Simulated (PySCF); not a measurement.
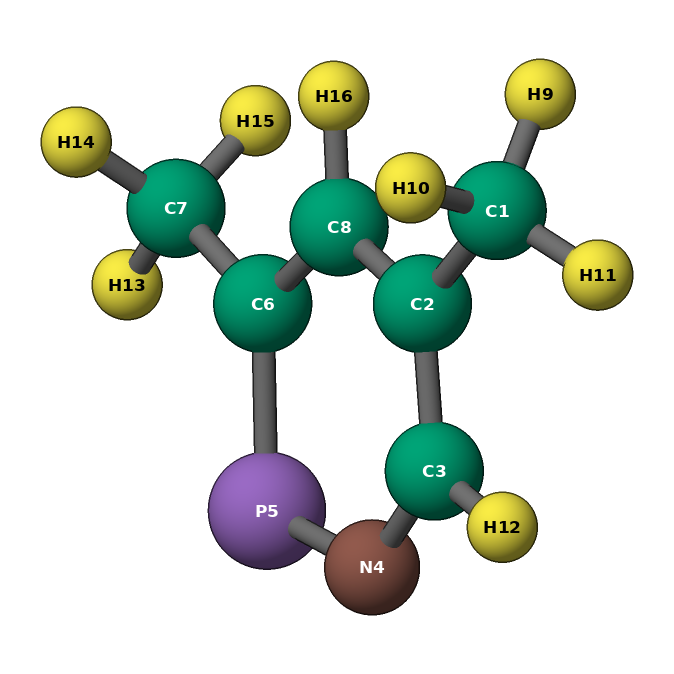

Computed geometry: PBE0-D3(BJ)/def2-SVP optimisation. No frequency run is at hand to confirm it as a minimum. Method: GIAO B3LYP/pcSseg-1 NMR shielding, non-relativistic, gas phase (PySCF 2.14.0). Principal shieldings σ11 ≤ σ22 ≤ σ33, span Ω = σ33 − σ11, skew κ = 3(σiso − σ22)/Ω.

Question. Which C atom has the most anisotropic shielding?

Answer. C6, with a span of 373 ppm.

Give the shielding tensors of the C atoms.

```csv
atom,σ11,σ22,σ33,σiso,Ω,κ
C1,136.4,151.1,181.5,156.4,45.1,0.35
C2,−56.0,17.5,169.7,43.8,225.7,0.35
C3,−87.9,15.2,124.9,17.4,212.9,0.03
C6,−199.7,4.6,173.2,−7.3,372.9,−0.10
C7,145.9,148.1,178.6,157.5,32.7,0.87
C8,−74.6,30.4,145.5,33.8,220.0,0.05
```

Shieldings and span in ppm.

Timing: the B3LYP/pcSseg-1 NMR shielding run behind this (16 atoms in its input) took 20 s on one thread of Intel Xeon Platinum 8375C, with a peak memory of 1.1 GiB. The host was shared, so the time is rough.
